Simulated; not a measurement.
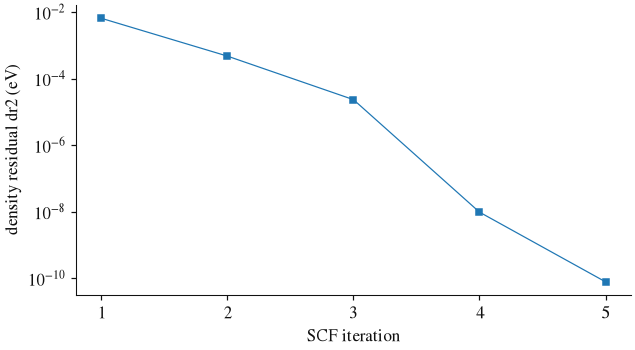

The plot shows the SCF iterations of a calculation: density residual dr2. The starting density is a sum of atomic densities corrected by a trained network.

Cu (1 atom in the cell), run with an electronic-structure code.

```
crystal:
  lattice:
    - [-1.4422942376, 1.4422942376, 1.4422942376]
    - [1.4422942376, -1.4422942376, 1.4422942376]
    - [1.4422942376, 1.4422942376, -1.4422942376]
  atoms:
    - { symbol: Cu, position: [0.0, 0.0, 0.0] }
basis:
  ecutwfc: 420
kpoints:
  mp_grid: { grid: [26, 26, 26] }
hamiltonian:
  xc: pbe
scf:
  occupations: { method: methfessel_paxton, width: 1.0 }
  max_iter: 60
output:
  forces: true
  eigenvalues: true
  stress: true
```

Run as:
```bash
dft run input.yaml --threads 1 --pin off --max-ram 2560MiB --backend cpu --events-out ev --progress --plain --runs-dir out
```

Q: How did this run end?

A: Converged, in 5 iterations. The residual falls at every step.

Q: Is anything amiss with this input?

A: The input holds a fault (a smearing of electronvolts). The SCF closed all the same, which doesn't make the results meaningful for the real system.

The run behind this took 9.1 s of wall time on one thread of Arm Neoverse N1, with a peak memory of 0.35 GiB. The host was shared, and the program was a development build.
